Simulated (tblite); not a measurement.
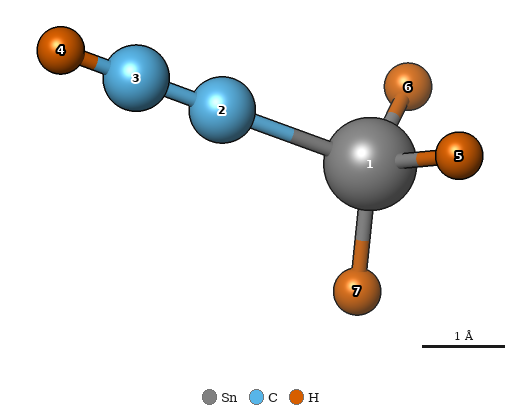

*The input geometry (ball-and-stick view, seen at a tilt; atoms are numbered from 1 in the order of the input). Sticks mark near contacts.*

Bond lengths as drawn: C–C 1.20 Å, C–H 1.05 Å, C–Sn 2.06 Å and H–Sn 1.65 Å.

# C2H4Sn: energy and gradient calculation

- system: C2H4Sn (Sn(CCH)H3), SMILES [H][Sn]([H])([H])[C]#C
- method: IPEA1-xTB, U-SCC (tblite 0.8.0)

The geometry comes from this level: GFN2-xTB.

### What the program printed
```
Potential energy: -255.618878 eV
Dipole: 0.1429 D
Charges: [-0.0293 -0.0464 -0.0444  0.0834  0.012   0.0127  0.0121]
Forces (eV/angstrom):
Sn    0.000591   -0.019926   -1.286650
C    -0.009071    0.000145   -0.432177
C     0.013126    0.001064    0.761252
H    -0.004338    0.003681    0.260589
H    -0.546148    0.008593    0.226937
H     0.278387   -0.474054    0.236902
H     0.267453    0.480496    0.233147
```

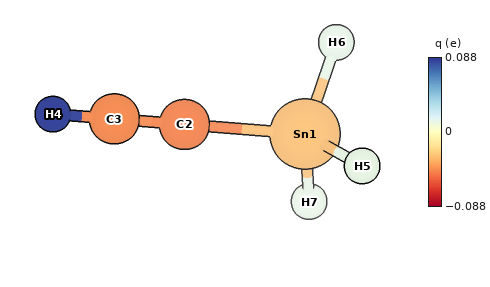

*Mulliken charges, as the colour of each atom (ball-and-stick view, seen at a tilt; atoms are numbered from 1 in the order of the input).*

By element: Sn −0.03, C −0.05 to −0.04 and H +0.01 to +0.08 e.

This output came from the following input.

### Input (xtb_job.py)
```python
import json
import numpy as np
from ase.io import read
from tblite.ase import TBLite
from ase.units import Debye

molecule = read("start.xyz")
start = molecule.get_positions()

molecule.calc = TBLite(
    method="IPEA1-xTB",
    charge=0,
    multiplicity=1,
    accuracy=0.1,
    spin_polarization=1.0,
    verbosity=0,
)
print(f"Potential energy: {molecule.get_potential_energy():.6f} eV")
print(f"Dipole: {np.linalg.norm(molecule.get_dipole_moment()) / Debye:.4f} D")
print("Charges:", np.round(molecule.get_charges(), 4))
print("Forces (eV/angstrom):")
for a, F in zip(molecule, molecule.get_forces()):
    print(f"{a.symbol:<2} {F[0]:11.6f} {F[1]:11.6f} {F[2]:11.6f}")
json.dump(dict(energy=molecule.get_potential_energy(), forces=molecule.get_forces().tolist(), dipole=molecule.get_dipole_moment().tolist(), charges=molecule.get_charges().tolist(),
               symbols=molecule.get_chemical_symbols(), start=start.tolist(), final=molecule.positions.tolist()), open("results.json", "w"))
```

### File start.xyz
```
7

Sn    -0.007330    -0.006120    -1.150470
C     -0.001510     0.004980     0.909150
C      0.009030     0.014060     2.110210
H      0.020010     0.019930     3.162790
H      1.557680    -0.008800    -1.676400
H     -0.793740     1.343520    -1.685320
H     -0.784140    -1.367570    -1.669960
```

Run as:
```bash
python xtb_job.py
```

### Results in brief

| quantity | value |
| --- | --- |
| outcome | converged |
| total energy | −9.393821 hartree |
| largest force | 1.287 eV/Å |
| dipole moment | 0.14 D |
| hardware | 1 thread of Intel Xeon @ 2.70GHz, 189 GiB of memory available, shared host |
| wall time | 1.1 s |
| peak memory | 0.091 GiB |
